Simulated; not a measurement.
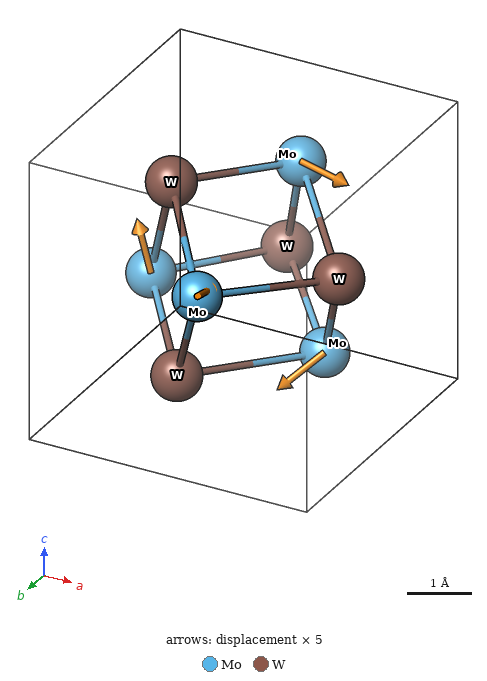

This is a relaxation of crystalline MoW (built on the FeSi (B20)_198 type) (coarse preliminary run). The starting structure is drawn; orange arrows show the displacements (the part carried along by the change of the cell is left out), magnified 5 times.

The picture is a ball-and-stick view of the cell of the calculation, seen from a free direction.

Case: FeSi (B20) type (P2_13, No. 198).

Method: DFT PBE, scalar-relativistic, plane waves, PAW. Settings: plane-wave cutoff 420 eV; k-point mesh 4 × 4 × 4; occupations gaussian; smearing width 0.1 eV; no spin polarisation; cell and atoms relaxed; force threshold 0.04 eV/Å; at most 70 steps.

Q: Which element moves most?

A: Molybdenum: up to 0.20 Å, against 0.00 Å for tungsten.

Q: What happened in the run?

A: Over 4 accepted moves (5 points after the start) the energy falls by 193 meV per atom. The largest force component goes from 1.3 to 0.0069 eV/Å. The pressure goes from 26.02 to 0.04 GPa. The SCF was repeated once at an unchanged geometry on a basis and grid sized afresh for the cell, which shifted the energy by 0.5 meV per atom at most. The largest moves relative to the cell, 0.20 Å, are those of Mo atoms. W stays in place. Cell: a = b = c 4.957 → 5.089 Å (+2.7 %). Volume +8.2 %. Near-neighbour distances that change, for instance: Mo–W 2.485 → 2.747 Å, Mo–W 2.593 → 2.723 Å, Mo–Mo 3.038 → 3.149 Å, W–W 3.065 → 3.147 Å. The space group stays P2_13 (No. 198).

Time and hardware: the PBE cell relaxation behind this (8 atoms in its input) took 24 s (wall time) on one thread of Intel Xeon Platinum 8581C (Emerald Rapids), with a peak memory of 0.47 GiB. The command was `dft run input.yaml --threads 1 --pin off --max-ram 2560MiB --backend cpu --events-out ev --progress --plain --runs-dir out`. The host was shared with other jobs. The program was a development build.
